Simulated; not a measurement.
# KGe3: from a guess to a relaxed structure

The task: take a trial cell of KGe3 to zero force and stress.

Method: DFT PBE, scalar-relativistic, plane waves, PAW.

## 1. The structure to begin with

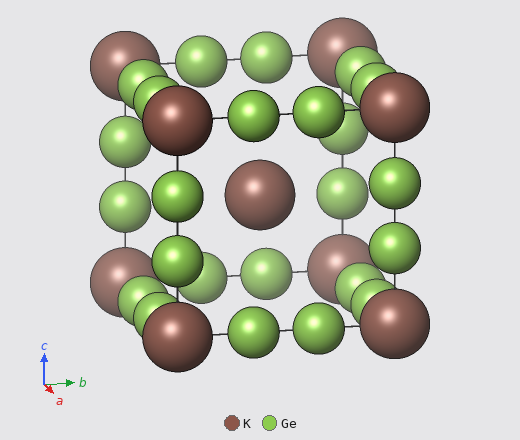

The starting structure, seen slightly off an axis (potassium brown, germanium green). Atoms on the faces are drawn again on the opposite ones.

Structure file:

```cif
data_structure
_symmetry_space_group_name_H-M 'Pm-3m'
_symmetry_Int_Tables_number 221
_cell_length_a 6.0654
_cell_length_b 6.0654
_cell_length_c 6.0654
_cell_angle_alpha 90.000
_cell_angle_beta 90.000
_cell_angle_gamma 90.000
_cell_volume 223.14
loop_
_atom_site_label
_atom_site_type_symbol
_atom_site_symmetry_multiplicity
_atom_site_Wyckoff_symbol
_atom_site_fract_x
_atom_site_fract_y
_atom_site_fract_z
_atom_site_occupancy
K1 K 1 b 0.50000 0.50000 0.50000 1
K2 K 1 a 0.00000 0.00000 0.00000 1
Ge1 Ge 6 e 0.64985 0.00000 0.00000 1
```

The cell is invented: random cell by space group and Wyckoff sites (Pm-3m, No. 221). Lengths come from tabulated atomic sizes and are only a guess.

## 2. The guess as it stands, on a coarse mesh

Input file input.yaml:

```yaml
crystal:
  lattice:
    - [6.06539186, 0.0, 0.0]
    - [0.0, 6.06539186, 0.0]
    - [0.0, 0.0, 6.06539186]
  atoms:
    - { symbol: K, position: [0.5, 0.5, 0.5] }
    - { symbol: K, position: [0.0, 0.0, 0.0] }
    - { symbol: Ge, position: [0.6498537, 0.0, 0.0] }
    - { symbol: Ge, position: [0.3501463, 0.0, 0.0] }
    - { symbol: Ge, position: [0.0, 0.6498537, 0.0] }
    - { symbol: Ge, position: [0.0, 0.3501463, 0.0] }
    - { symbol: Ge, position: [0.0, 0.0, 0.6498537] }
    - { symbol: Ge, position: [0.0, 0.0, 0.3501463] }
basis:
  ecutwfc: 420
kpoints:
  mp_grid: { grid: [4, 4, 4] }
hamiltonian:
  xc: pbe
scf:
  occupations: { method: gaussian, width: 0.1 }
  lower_state_search: "off"
output:
  forces: true
  stress: true
  eigenvalues: true
```

Launch:

```sh
dft run input.yaml --threads 1 --pin off --max-ram 2048MiB --backend cpu --events-out ev --progress --plain --runs-dir out
```

Standard output (excerpt; [...] marks lines left out):

```text
Warning: RAYON_NUM_THREADS=1 ignored (pool sized by the plan → 1); use --threads N
[...]
Pseudopotentials: kind: paw
Pseudopotential: K, paw, valence charge 9, recommended cutoff 420 eV (normal), K.paw
Pseudopotential: Ge, paw, valence charge 14, recommended cutoff 420 eV (normal), Ge.paw
Functional definition: PBE
[...]
Crystal: 8 atoms, lattice volume = 223.140 Å³
Basis set: ecut = 420 eV, 4385 PW (Γ), exchange–correlation on 90×90×90 points (8 copies of the dense FFT grid, shifted against one another)
Bands: 62, of which v1, the nominal top of the filled ones, is band 51 counted from 1 (50 counted from 0)
Symmetry: 48 space group operations
Space group: Pm-3m (ITA 221), of the structure as read, at distance tolerance 6.1e-5 Å
k-points: 10 of 64
[...]
SCF iter   1: F=—  HF=-28818.525104 eV  |F-HF|=—  |Δ(HF+E_count)|=         —  Δρ=1.55e-2  dr2=2.34e0  ethr=1.77e-3  ⟨swp⟩=6.8  Hψ=2444  notcnv=0  defer=3
[...]
SCF iter   8: F=-28818.024871 eV  HF=-28818.024871 eV  |F-HF|=8.50e-8  |Δ(HF+E_count)|=   7.53e-8  Δρ=4.34e-6  dr2=9.94e-8  ethr=9.80e-11  ⟨swp⟩=11.7  Hψ=2585  notcnv=0
[...]
SCF converged after 8 iterations
Free energy (F): -28818.024871 eV
[...]
E sigma→0 (E₀):  -28818.019436 eV
Entropy (-TS):   -0.010870 eV (-1.359 meV/atom)
Fermi energy:    5.798512 eV
[...]
--- Forces (eV/Å), atoms counted from 1 ---
  atom   1  K      0.00000000    -0.00000000    -0.00000000
  atom   2  K     -0.00000000     0.00000000    -0.00000000
  atom   3  Ge     9.82561904    -0.00000000     0.00000000
  atom   4  Ge    -9.82561904     0.00000000    -0.00000000
  atom   5  Ge     0.00000000     9.82561904     0.00000000
  atom   6  Ge    -0.00000000    -9.82561904     0.00000000
  atom   7  Ge     0.00000000     0.00000000     9.82561904
  atom   8  Ge     0.00000000     0.00000000    -9.82561904
[...]
--- Stress (GPa, compression-positive) ---
       39.459198       0.000000       0.000000
        0.000000      39.459198       0.000000
        0.000000       0.000000      39.459198
  P = ⅓ Tr σ = 39.4592 GPa (394.592 kbar)
--- Band table (eV; the first three rows and the last of 10) ---
[...]
```

Wall time 11 s (1 thread of Intel Xeon Platinum 8259CL at 2.50GHz (Skylake/Cascade Lake), shared host); peak memory 0.55 GiB.

Read-out: pressure 39.5 GPa, largest force 9.83 eV/Å, gap on this mesh none (metal). A cheap, loose relaxation comes first.

## 3. A loose first relaxation

Changes to input.yaml since step 2:

```diff
@@ -27 +27,6 @@
   eigenvalues: true
+relax:
+  adjacent_minimum: "off"
+  f_tol: 0.04
+  max_steps: 70
+  cell: { stress_tol: 0.4 }
```

Launch:

```sh
dft run input.yaml --threads 1 --pin off --max-ram 2048MiB --backend cpu --events-out ev --progress --plain --runs-dir out
```

Standard output:

```text
Warning: RAYON_NUM_THREADS=1 ignored (pool sized by the plan → 1); use --threads N
Engine: dft, x86_64-unknown-linux-gnu
Pseudopotentials: kind: paw
Pseudopotential: K, paw, valence charge 9, recommended cutoff 420 eV (normal), K.paw
Pseudopotential: Ge, paw, valence charge 14, recommended cutoff 420 eV (normal), Ge.paw
Functional definition: PBE
  parameter kappa = 0.804
  parameter beta = 0.06672455060314922
  exchange = pbe_x(kappa = kappa, mu = beta*pi^2/3)
  correlation = pbe_c(beta = beta)
Crystal: 8 atoms, lattice volume = 223.140 Å³
Basis set: ecut = 420 eV, 4385 PW (Γ), exchange–correlation on 90×90×90 points (8 copies of the dense FFT grid, shifted against one another)
Bands: 62, of which v1, the nominal top of the filled ones, is band 51 counted from 1 (50 counted from 0)
Symmetry: 48 space group operations
Space group: Pm-3m (ITA 221), of the structure as read, at distance tolerance 6.1e-5 Å
k-points: 10 of 64
Non-local potential: K, projectors of the file, l = 0: 3, l = 1: 2, l = 2: 2
Non-local potential: Ge, projectors of the file, l = 0: 2, l = 1: 2, l = 2: 3, l = 3: 1
PAW form: soft (Blöchl's): semilocal exchange-correlation on the pseudo side does not see the compensation charge
PAW one-centre angular grid: K, 110 points (default); XC on 64 Gauss nodes
PAW one-centre angular grid: Ge, 590 points (default); XC on 64 Gauss nodes
Initial density: superposition of atomic densities (neutral atoms: chi_scale 0, normalization atom), corrected by the library's trained network
Initial wavefunctions: pseudopotential atomic-orbital guess
Functional: x = pbe(κ = 0.804, μ = 0.2195149727645171), c = pbe(β = 0.06672455060314922)
SCF iter   1: F=—  HF=-28818.525104 eV  |F-HF|=—  |Δ(HF+E_count)|=         —  Δρ=1.55e-2  dr2=2.34e0  ethr=1.77e-3  ⟨swp⟩=6.8  Hψ=2444  notcnv=0  defer=3
preconditioner: auto → LDOS  [metal: Δε(μ)=0.035 eV  Ē_g=21.661 eV  σ=0.100 eV  W_gap=0.20  n_scr=56 (ndim 8)  ℏωp=24.6 eV  f_vac=0.246  D(μ)=3.35/eV (n_scr^D=18)  β→1.0]
SCF iter   2: F=—  HF=-28818.342368 eV  |F-HF|=—  |Δ(HF+E_count)|=   1.83e-1  Δρ=1.43e-2  dr2=1.26e0  ethr=1.77e-3  ⟨swp⟩=3.8  Hψ=1426  notcnv=0  defer=56
SCF iter   3: F=—  HF=-28818.025939 eV  |F-HF|=—  |Δ(HF+E_count)|=   3.16e-1  Δρ=1.88e-3  dr2=8.35e-3  ethr=1.24e-3  ⟨swp⟩=4.1  Hψ=1198  notcnv=0  defer=56
SCF iter   4: F=—  HF=-28818.024623 eV  |F-HF|=—  |Δ(HF+E_count)|=   1.32e-3  Δρ=5.33e-4  dr2=3.06e-4  ethr=8.19e-6  ⟨swp⟩=2.5  Hψ=1203  notcnv=0  defer=50
SCF iter   5: F=—  HF=-28818.025049 eV  |F-HF|=—  |Δ(HF+E_count)|=   4.25e-4  Δρ=1.81e-4  dr2=5.29e-5  ethr=3.00e-7  ⟨swp⟩=2.0  Hψ=1061  notcnv=0  defer=50
SCF iter   6: F=—  HF=-28818.024950 eV  |F-HF|=—  |Δ(HF+E_count)|=   9.89e-5  Δρ=4.92e-5  dr2=5.44e-6  ethr=5.19e-8  ⟨swp⟩=2.0  Hψ=1082  notcnv=0  defer=50
SCF iter   7: F=—  HF=-28818.024871 eV  |F-HF|=—  |Δ(HF+E_count)|=   7.88e-5  Δρ=1.15e-5  dr2=5.19e-7  ethr=5.34e-9  ⟨swp⟩=2.1  Hψ=749  notcnv=0  defer=50
SCF iter   8: F=-28818.024871 eV  HF=-28818.024871 eV  |F-HF|=8.50e-8  |Δ(HF+E_count)|=   7.54e-8  Δρ=4.35e-6  dr2=9.93e-8  ethr=9.80e-11  ⟨swp⟩=11.7  Hψ=2586  notcnv=0
SCF 1 converged in 8 iterations: F = -28818.024871 eV  dr2 = 9.93e-8
relax step   1: F+E_penalty+E_count = -28818.02487077 eV  Δ(F+E_penalty+E_count) = +0.000e0 eV  max|allowed force component| = 9.826e0 eV/Å  Δτ_max = 0.0000 Å  P = +39.459 GPa  Ω = 223.140 Å³  (8 SCF iters, dr2 threshold 1.00e-7 eV, accepted)
[... from here on, the SCF cycles and remarks between the steps are left out ...]
relax step   2: F+E_penalty+E_count = -28826.20647729 eV  Δ(F+E_penalty+E_count) = -8.182e0 eV  max|allowed force component| = 4.904e-1 eV/Å  Δτ_max = 0.0694 Å  P = +21.059 GPa  Ω = 257.630 Å³  energy of the carried Pulay correction = -4.845e-3 eV  (7 SCF iters, dr2 threshold 8.00e-7 eV, accepted)
relax step   3: F+E_penalty+E_count = -28830.01281847 eV  Δ(F+E_penalty+E_count) = -3.806e0 eV  max|allowed force component| = 3.051e-1 eV/Å  Δτ_max = 0.0126 Å  P = +12.446 GPa  Ω = 295.174 Å³  energy of the carried Pulay correction = -9.393e-3 eV  (6 SCF iters, dr2 threshold 8.00e-7 eV, accepted)
relax step   4: F+E_penalty+E_count = -28832.32664669 eV  Δ(F+E_penalty+E_count) = -2.314e0 eV  max|allowed force component| = 6.742e-2 eV/Å  Δτ_max = 0.0104 Å  P = +5.995 GPa  Ω = 336.272 Å³  energy of the carried Pulay correction = -1.369e-2 eV  (7 SCF iters, dr2 threshold 8.00e-7 eV, accepted)
relax step   5: F+E_penalty+E_count = -28833.18228091 eV  Δ(F+E_penalty+E_count) = -8.556e-1 eV  max|allowed force component| = 2.718e-1 eV/Å  Δτ_max = 0.0157 Å  P = +0.095 GPa  Ω = 381.017 Å³  energy of the carried Pulay correction = -1.772e-2 eV  (7 SCF iters, dr2 threshold 8.00e-7 eV, accepted)
relax step   6: F+E_penalty+E_count = -28833.19004272 eV  Δ(F+E_penalty+E_count) = -7.762e-3 eV  max|allowed force component| = 2.173e-1 eV/Å  Δτ_max = 0.0044 Å  P = -0.063 GPa  Ω = 382.942 Å³  energy of the carried Pulay correction = -1.788e-2 eV  (6 SCF iters, dr2 threshold 8.00e-7 eV, accepted)
relax step   7: F+E_penalty+E_count = -28833.19887040 eV  Δ(F+E_penalty+E_count) = -8.828e-3 eV  max|allowed force component| = 2.398e-2 eV/Å  Δτ_max = 0.0126 Å  P = +0.018 GPa  Ω = 384.735 Å³  energy of the carried Pulay correction = -1.803e-2 eV  (6 SCF iters, dr2 threshold 8.00e-7 eV, accepted)
relax step   8: F+E_penalty+E_count = -28834.36303284 eV  Δ(F+E_penalty+E_count) = -1.164e0 eV  max|allowed force component| = 2.799e-2 eV/Å  Δτ_max = 0.0000 Å  P = +4.548 GPa  Ω = 384.735 Å³  stress off target by 4.55e0 GPa  SCF on the basis re-selected at this cell (its energy is not comparable with the rows above)  (9 SCF iters)
relax step   9: F+E_penalty+E_count = -28835.43065873 eV  Δ(F+E_penalty+E_count) = -1.068e0 eV  max|allowed force component| = 3.134e-1 eV/Å  Δτ_max = 0.0331 Å  P = +2.648 GPa  Ω = 434.897 Å³  energy of the carried Pulay correction = -5.679e-3 eV  (7 SCF iters, dr2 threshold 8.00e-7 eV, accepted)
relax step  10: F+E_penalty+E_count = -28836.00751999 eV  Δ(F+E_penalty+E_count) = -5.769e-1 eV  max|allowed force component| = 1.910e-2 eV/Å  Δτ_max = 0.0140 Å  P = +0.987 GPa  Ω = 489.239 Å³  energy of the carried Pulay correction = -1.205e-2 eV  (6 SCF iters, dr2 threshold 8.00e-7 eV, accepted)
relax step  11: F+E_penalty+E_count = -28836.14700721 eV  Δ(F+E_penalty+E_count) = -1.395e-1 eV  max|allowed force component| = 9.984e-2 eV/Å  Δτ_max = 0.0232 Å  P = +0.087 GPa  Ω = 535.309 Å³  energy of the carried Pulay correction = -1.660e-2 eV  (7 SCF iters, dr2 threshold 8.00e-7 eV, accepted)
relax step  12: F+E_penalty+E_count = -28836.14812865 eV  Δ(F+E_penalty+E_count) = -1.121e-3 eV  max|allowed force component| = 3.764e-2 eV/Å  Δτ_max = 0.0038 Å  P = -0.026 GPa  Ω = 537.376 Å³  energy of the carried Pulay correction = -1.679e-2 eV  (5 SCF iters, dr2 threshold 6.23e-7 eV, accepted)
relax step  13: F+E_penalty+E_count = -28836.26194796 eV  Δ(F+E_penalty+E_count) = -1.138e-1 eV  max|allowed force component| = 3.670e-2 eV/Å  Δτ_max = 0.0000 Å  P = +0.401 GPa  Ω = 537.376 Å³  stress off target by 4.01e-1 GPa  SCF on the basis re-selected at this cell (its energy is not comparable with the rows above)  (10 SCF iters)
relax step  14: F+E_penalty+E_count = -28836.31160099 eV  Δ(F+E_penalty+E_count) = -4.965e-2 eV  max|allowed force component| = 1.810e-3 eV/Å  Δτ_max = 0.0139 Å  P = +0.116 GPa  Ω = 569.025 Å³  energy of the carried Pulay correction = -1.919e-3 eV  (7 SCF iters, dr2 threshold 4.02e-7 eV, accepted)
relax step  15: F+E_penalty+E_count = -28836.31296255 eV  Δ(F+E_penalty+E_count) = -1.362e-3 eV  max|allowed force component| = 1.897e-3 eV/Å  Δτ_max = 0.0000 Å  P = +0.110 GPa  Ω = 569.025 Å³  stress off target by 1.10e-1 GPa  SCF on the basis re-selected at this cell (its energy is not comparable with the rows above)  (10 SCF iters)
basis re-selected at this cell: Δ(F+E_penalty+E_count) = -1.362e-3 eV, ΔP = -0.006 GPa vs the last step (what re-selecting the basis moved, of the pressure what is left beyond the Pulay correction that the steps carried, after the strain that the cell walked since its last selection, with what the two solves' SCF thresholds leave and, on support functions, any second-order correction that the steps lacked; it is no measure of the basis error at this ecutwfc). This SCF's stress stands 1.10e-1 GPa from its target on what of the cell is left free (relax.cell.stress_tol is 4.00e-1 GPa) and its largest allowed force component is 1.90e-3 eV/Å (relax.f_tol is 4.00e-2 eV/Å): within both
SCF converged after 10 iterations
Free energy (F): -28836.312963 eV
Harris-Foulkes:  -28836.312963 eV  (|F-HF|=4.74e-8)
Internal energy: -28836.249524 eV  (E = F + TS)
E sigma→0 (E₀):  -28836.281243 eV
Entropy (-TS):   -0.063438 eV (-7.930 meV/atom)
Fermi energy:    0.005028 eV
--- Per-component energies (eV) ---
  E_band       = -1831.569441
  E_kinetic    = 1160.126907
  E_local      = -24297.921724  (includes V_loc(G=0)·N_el)
  E_nonlocal   = 2515.721735
  E_hartree    = 10692.899354
  E_xc         = -711.995920
  E_vxc        = -700.123866  (∫ρ·V_xc dr)
  E_paw        = -13660.668717  (= ΣΔE_a)
  E_vpaw       = -1895.180367  (= ΣTr[D̂ρ^β])
  E_aug_tail   = 0.001983  (compensation charges beyond the density's cutoff)
  E_ewald      = -4534.413142
  E_smearing   = -0.063438  (= −TS)
  E_closure    = -0.000000  (closes the sum)
  Σ components = -28836.312963   (vs F -28836.312963, Δ=0.00e0)
--- Forces (eV/Å), atoms counted from 1 ---
  atom   1  K     -0.00000000    -0.00000000    -0.00000000
  atom   2  K     -0.00000000     0.00000000     0.00000000
  atom   3  Ge    -0.00189694    -0.00000000    -0.00000000
  atom   4  Ge     0.00189694     0.00000000     0.00000000
  atom   5  Ge     0.00000000    -0.00189694    -0.00000000
  atom   6  Ge    -0.00000000     0.00189694     0.00000000
  atom   7  Ge    -0.00000000     0.00000000    -0.00189694
  atom   8  Ge     0.00000000    -0.00000000     0.00189694
  max |Σ_I F_I| component: 2.70e-17 eV/Å
--- Stress (GPa, compression-positive) ---
        0.109991       0.000000       0.000000
        0.000000       0.109991      -0.000000
        0.000000      -0.000000       0.109991
  P = ⅓ Tr σ = 0.1100 GPa (1.100 kbar)
--- Band table (eV; the first three rows and the last of 10) ---
  k-point 0: bands = ["-32.9722", "-29.3535", "-24.1352", "-24.1352", "-24.1340", "-24.0180", "-24.0180", "-24.0180", "-24.0178", "-24.0178", "-24.0170", "-24.0132", "-24.0132", "-24.0132", "-24.0129", "-24.0129", "-24.0129", "-23.9994", "-23.9990", "-23.9990", "-23.9987", "-23.9987", "-23.9987", "-23.8647", "-23.8647", "-23.8647", "-23.8629", "-23.8629", "-23.8629", "-23.7673", "-23.7673", "-23.7673", "-16.4085", "-16.4085", "-16.4085", "-13.0233", "-13.0233", "-13.0233", "-8.8918", "-8.6816", "-8.6816", "-5.1898", "-5.1898", "-5.1898", "-1.6679", "-0.4204", "-0.4204", "-0.4204", "-0.1958", "-0.1958", "-0.1561", "-0.1561", "-0.1561", "1.0701", "1.0701", "1.0701", "1.3512", "3.5397", "3.5397", "3.5397", "3.6272", "3.6272"]
[... 3 lines left out ...]
--- Relaxed structure (12 steps of the walk, 12 accepted, 3 SCFs on fresh bases) ---
  F+E_penalty+E_count = -28836.31296255 eV   max|allowed force component| = 1.897e-3 eV/Å   (the final SCF, on the basis selected at the relaxed cell)
  cell:  # Å, volume = 569.0249 Å³
    - [8.286613451844158, -2.090436460470312e-33, 2.2950665170614563e-33]
    - [-1.6450651608307637e-34, 8.286613451844158, -1.7975346147614202e-33]
    - [3.835810472571244e-33, -1.2839532962581573e-33, 8.286613451844158]
  atoms:
    - { symbol: K, position: [0.5, 0.5, 0.5] }
    - { symbol: K, position: [1.0278251818987428e-18, 7.775720941320921e-19, 6.256327194166256e-19] }
    - { symbol: Ge, position: [0.6388642905864439, 7.775720941320917e-19, 6.256327194166259e-19] }
    - { symbol: Ge, position: [0.36113570941355627, 7.775720941320911e-19, 6.256327194166259e-19] }
    - { symbol: Ge, position: [1.0278251818987424e-18, 0.6388642905864439, 6.256327194166256e-19] }
    - { symbol: Ge, position: [1.0278251818987424e-18, 0.36113570941355627, 6.256327194166258e-19] }
    - { symbol: Ge, position: [1.0278251818987428e-18, 7.775720941320923e-19, 0.6388642905864439] }
    - { symbol: Ge, position: [1.0278251818987424e-18, 7.775720941320923e-19, 0.36113570941355627] }
```

Run time: 5.6 min. Hardware: 1 thread of Intel Xeon Platinum 8259CL at 2.50GHz (Skylake/Cascade Lake), shared host; peak memory 0.87 GiB.

Relaxation path:

| step | energy from step 1 (eV/cell) | largest force component (eV/Å) | pressure (GPa) | volume (Å³) |
| --- | --- | --- | --- | --- |
| 1 | 0.0000 | 9.8256 | 39.46 | 223.14 |
| 2 | -8.1816 | 0.4904 | 21.06 | 257.63 |
| 3 | -11.9879 | 0.3051 | 12.45 | 295.17 |
| 4 | -14.3018 | 0.0674 | 6.00 | 336.27 |
| 5 | -15.1574 | 0.2718 | 0.10 | 381.02 |
| 6 | -15.1652 | 0.2173 | -0.06 | 382.94 |
| 7 | -15.1740 | 0.0240 | 0.02 | 384.73 |
| 8 | -16.3382 | 0.0280 | 4.55 | 384.73 |
| 9 | -17.4058 | 0.3134 | 2.65 | 434.90 |
| 10 | -17.9826 | 0.0191 | 0.99 | 489.24 |
| 11 | -18.1221 | 0.0998 | 0.09 | 535.31 |
| 12 | -18.1233 | 0.0376 | -0.03 | 537.38 |
| 13 | -18.2371 | 0.0367 | 0.40 | 537.38 |
| 14 | -18.2867 | 0.0018 | 0.12 | 569.02 |
| 15 | -18.2881 | 0.0019 | 0.11 | 569.02 |

Step 1 is the start. Steps 8, 13, 15 each repeat the geometry before them on a plane-wave basis chosen anew, so the energy can jump there without any move.

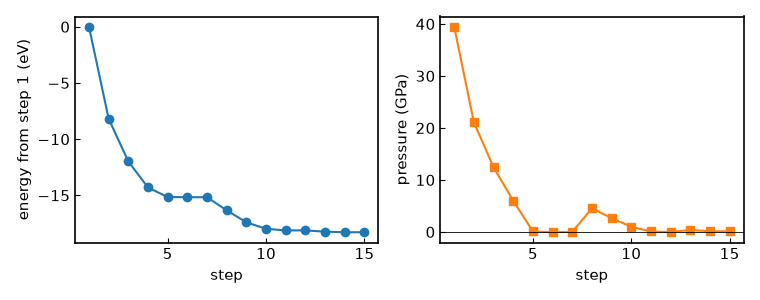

Energy and pressure along the relaxation.

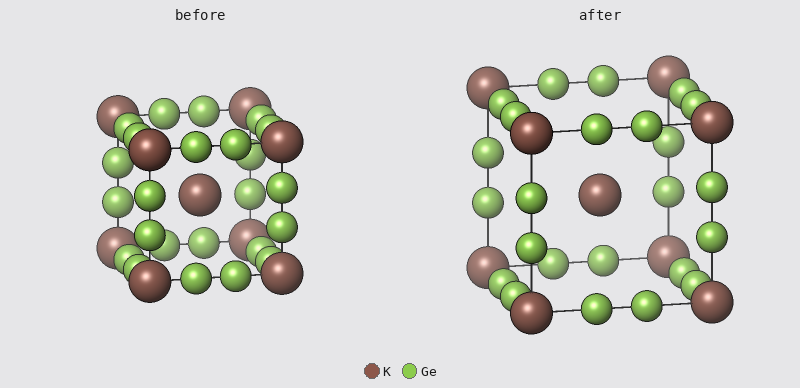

Before and after, at one scale.

|  | before | after | change |
| --- | --- | --- | --- |
| a (Å) | 6.065 | 8.287 | +36.6 % |
| b (Å) | 6.065 | 8.287 | +36.6 % |
| c (Å) | 6.065 | 8.287 | +36.6 % |
| volume (Å³/atom) | 27.89 | 71.13 | +155.0 % |
| shortest distance (Å) | 1.818 | 2.301 | +26.6 % |
| space group (0.01 Å) | Pm-3m | Pm-3m | same |

Forces and stress were held to the start's 48 operations: a distortion of lower symmetry was not tested.

(Continued in part 2 of 2.)
